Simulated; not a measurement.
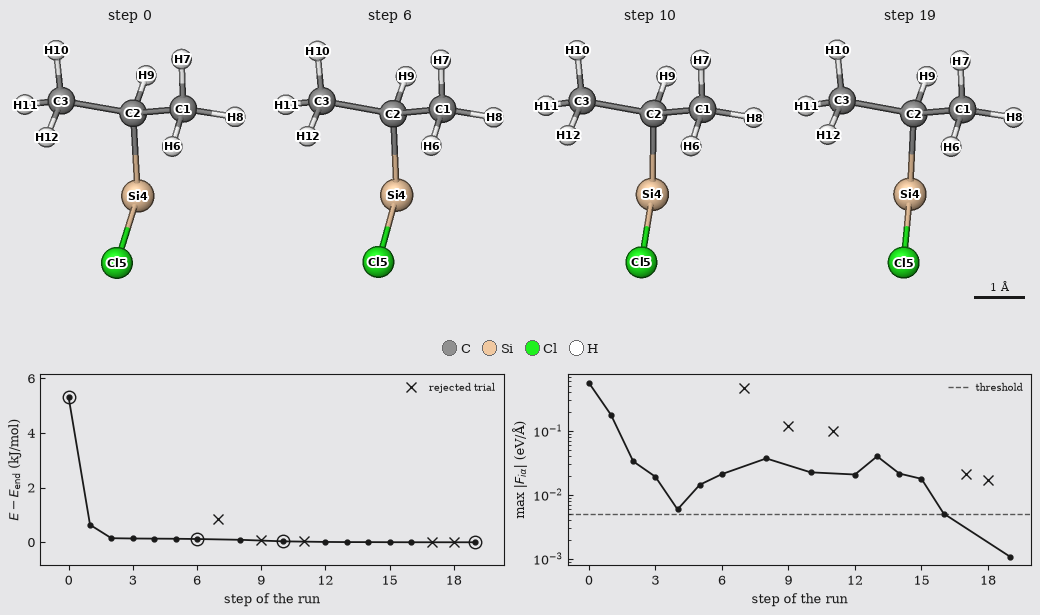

Frames of a relaxation of C$_{3}$H$_{7}$ClSi, marked on the history of the run. The picture is a ball-and-stick view, seen from a free direction.

The start comes from PBE-D4/def2-SVP.

Theory: RKS PBE0-D4/def2-TZVP.

Input
```yaml
crystal:
  periodic: [false, false, false]
  atoms:
    - {symbol: C, position_ang: [-0.708300, 0.397021, 1.082654]}
    - {symbol: C, position_ang: [-0.115705, -0.595820, 0.071762]}
    - {symbol: C, position_ang: [1.277885, -0.169417, -0.425290]}
    - {symbol: Si, position_ang: [-1.275050, -0.946111, -1.440668]}
    - {symbol: Cl, position_ang: [-1.432930, 1.035617, -2.204325]}
    - {symbol: H, position_ang: [-0.828143, 1.399492, 0.623469]}
    - {symbol: H, position_ang: [-0.047106, 0.504573, 1.970406]}
    - {symbol: H, position_ang: [-1.704819, 0.077790, 1.455899]}
    - {symbol: H, position_ang: [-0.026372, -1.596764, 0.558724]}
    - {symbol: H, position_ang: [1.999726, -0.109055, 0.417599]}
    - {symbol: H, position_ang: [1.704820, -0.880344, -1.166401]}
    - {symbol: H, position_ang: [1.233095, 0.827918, -0.909529]}
basis:
  gaussian: {orbitals: def2-TZVP}
hamiltonian: {xc: pbe0, dispersion: d4}
relax: {f_tol: 0.005, max_steps: 150}
```

Command:
```bash
dft run in.yaml --threads 4 --pin off --events-out ev --progress --plain --max-ram 10444MiB
```

Describe the path.

Answer. Si4 moves most after the best rigid fit: 0.16 Å. By element the largest moves are Si 0.16 Å, Cl 0.14 Å, H 0.07 Å, C 0.02 Å. Near-neighbour distances that change, for instance: Si4–Cl5 2.130 → 2.094 Å, C2–Si4 1.938 → 1.903 Å, C2–H9 1.117 → 1.100 Å, C1–H7 1.112 → 1.095 Å. Among the angles between lasting bonds that change: C3–C2–Si4 109.9° → 105.2°, C1–C2–Si4 113.6° → 118.1°. Over 14 accepted moves (19 points after the start) the energy falls by 5.31 kJ/mol. Largest force component: 0.57 eV/Å at the start, 0.0011 eV/Å at the end. The line search rejected the trial steps at points 7, 9, 11, 17, 18 of the run, counted from 0. The run took 81 s on 4 threads of Arm Neoverse V1, on a shared host. From step 0 to 6: Cl5 moves most (0.04 Å), energy −5.19 kJ/mol. From step 6 to 10: Si4 moves most (0.09 Å), energy −0.08 kJ/mol. From step 10 to 19: Si4 moves most (0.05 Å), energy −0.03 kJ/mol.

```csv
step,"E − E(0), kJ/mol","largest force component, eV/Å",note
0,0.00,0.5663,
1,-4.67,0.1779,
2,-5.16,0.0335,
3,-5.17,0.0192,
4,-5.18,0.0059,
5,-5.18,0.0144,
6,-5.19,0.0211,
7,-4.47,0.4645,rejected
8,-5.22,0.0372,
9,-5.21,0.1206,rejected
10,-5.28,0.0225,
11,-5.27,0.0988,rejected
12,-5.30,0.0208,
13,-5.30,0.0401,
14,-5.30,0.0216,
15,-5.31,0.0178,
16,-5.31,0.0051,
17,-5.31,0.0215,rejected
18,-5.31,0.0172,rejected
19,-5.31,0.0011,
```
